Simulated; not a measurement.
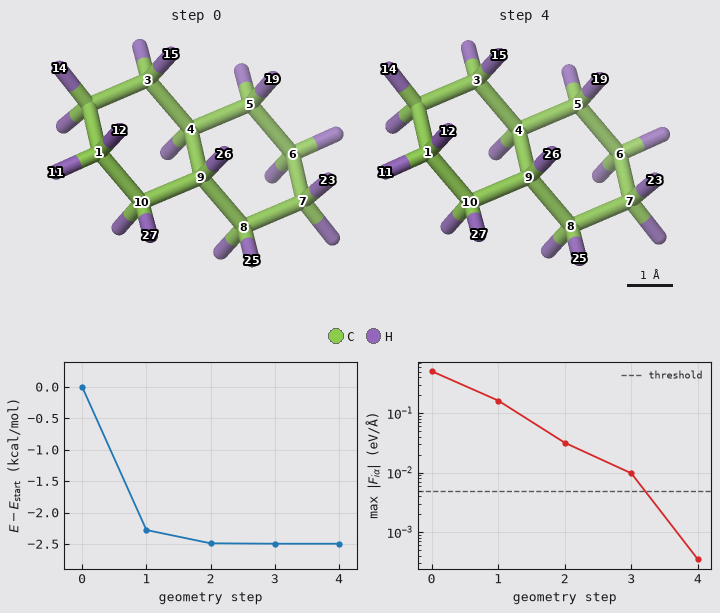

First and last geometry of a relaxation of C10H18, with the history of the run. Style: stick. Shown at a tilt.

The start comes from PBE-D4/def2-SVP.

All numbers below come from an electronic-structure code, RKS PBE0-D4/def2-TZVP.

Input
```yaml
crystal:
  periodic: [false, false, false]
  atoms:
    - {symbol: C, position_ang: [-0.960535, -2.478231, 0.111197]}
    - {symbol: C, position_ang: [-1.992202, -1.637828, -0.651957]}
    - {symbol: C, position_ang: [-1.931053, -0.164790, -0.231125]}
    - {symbol: C, position_ang: [-0.520724, 0.423829, -0.382846]}
    - {symbol: C, position_ang: [-0.450856, 1.898586, 0.039922]}
    - {symbol: C, position_ang: [0.960468, 2.478205, -0.111365]}
    - {symbol: C, position_ang: [1.992293, 1.637897, 0.651688]}
    - {symbol: C, position_ang: [1.931011, 0.164757, 0.231213]}
    - {symbol: C, position_ang: [0.520664, -0.423811, 0.383060]}
    - {symbol: C, position_ang: [0.450827, -1.898584, -0.039679]}
    - {symbol: H, position_ang: [-0.985491, -3.533505, -0.234010]}
    - {symbol: H, position_ang: [-1.232938, -2.497227, 1.190805]}
    - {symbol: H, position_ang: [-1.787633, -1.713364, -1.744005]}
    - {symbol: H, position_ang: [-3.014842, -2.042976, -0.498814]}
    - {symbol: H, position_ang: [-2.243136, -0.071988, 0.834855]}
    - {symbol: H, position_ang: [-2.655938, 0.439435, -0.818510]}
    - {symbol: H, position_ang: [-0.245937, 0.368886, -1.465231]}
    - {symbol: H, position_ang: [-1.182398, 2.493591, -0.548622]}
    - {symbol: H, position_ang: [-0.771261, 1.979688, 1.104387]}
    - {symbol: H, position_ang: [0.985549, 3.533531, 0.233669]}
    - {symbol: H, position_ang: [1.232600, 2.497028, -1.191046]}
    - {symbol: H, position_ang: [3.014910, 2.042959, 0.498157]}
    - {symbol: H, position_ang: [1.788028, 1.713707, 1.743771]}
    - {symbol: H, position_ang: [2.243075, 0.071674, -0.834746]}
    - {symbol: H, position_ang: [2.655879, -0.439363, 0.818726]}
    - {symbol: H, position_ang: [0.245912, -0.368816, 1.465449]}
    - {symbol: H, position_ang: [1.182188, -2.493593, 0.549084]}
    - {symbol: H, position_ang: [0.771539, -1.979716, -1.104047]}
basis:
  gaussian: {orbitals: def2-TZVP}
hamiltonian: {xc: pbe0, dispersion: d4}
relax: {f_tol: 0.005, max_steps: 150}
```

Launched with:
```bash
dft run in.yaml --threads 4 --pin off --events-out ev --progress --plain --max-ram 66560MiB --backend cuda --devices 0, --max-vram 37GiB
```

Read the history and describe the run.

Answer. It converged. Over 4 geometry steps the energy falls by 2.50 kcal/mol. The largest force component goes from 0.51 to 0.00035 eV/Å. The largest moves after the best rigid fit, 0.041 Å, are those of H11, H14, H20 and H22. Largest moves by element: H 0.041 Å, C 0.024 Å. Among the contacts that change: C1–H11 1.111 → 1.094 Å, C10–H27 1.112 → 1.095 Å, C4–C9 1.546 → 1.530 Å, C4–H17 1.118 → 1.102 Å. The run took about 25 s of wall time on a shared GPU.

| step | E − E(0), kcal/mol | largest force component, eV/Å |
| --- | --- | --- |
| 0 | 0.00 | 0.5093 |
| 1 | -2.28 | 0.1633 |
| 2 | -2.49 | 0.0319 |
| 3 | -2.50 | 0.0098 |
| 4 | -2.50 | 0.0003 |

Hardware used: one NVIDIA H100 GPU, with 4 threads of AMD EPYC 7R13. The host and GPU were shared with other jobs. The program was a development build.
